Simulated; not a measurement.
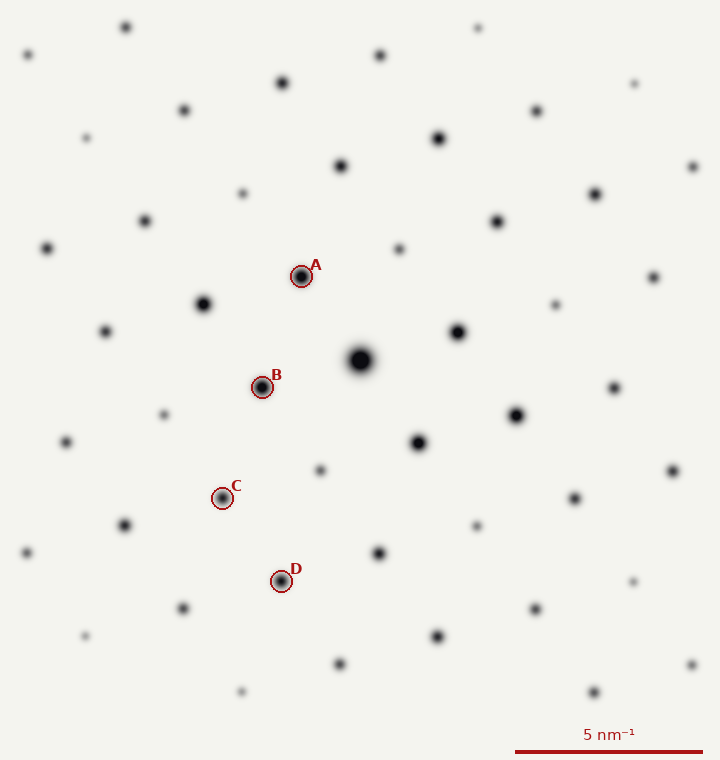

The pattern is a kinematic simulation for 100 kV electrons (no multiple scattering; isotropic B = 0.5 Å²). The zone axis points towards the electron source and the pattern is seen from the source side.

Crystal: ErAs, space group F-43m (No. 216), a = 6.339 Å. Structure: the input geometry of an electronic-structure calculation (not necessarily at equilibrium); the starting structure was generated, so it need not be a known form of this composition.

```tsv
atom	site	symmetry	x	y	z
Er	4a	-43m	0.0000	0.0000	0.0000
As	4d	-43m	0.2500	0.2500	0.7500
```

Spot A is indexed -1 1 -1 and spot B -1 1 1.

**Index the other marked spots.**

C = −A + 2B = -1 1 3 (d = 1.911 Å). D = −2A + 2B = 0 0 4 (d = 1.585 Å).

**Give [uvw].**

The cross product of A and B is parallel to [110]; every spot obeys hu + kv + lw = 0.

**What are the spacings of A and B and the angle between them?**

d(A) = 3.660 Å, d(B) = 3.660 Å, and the angle is 70.5°.

Time and hardware: the PBEsol single point behind this (2 atoms in its input) took 33 s (wall time) on 4 threads (processor not recorded). The program was a development build.
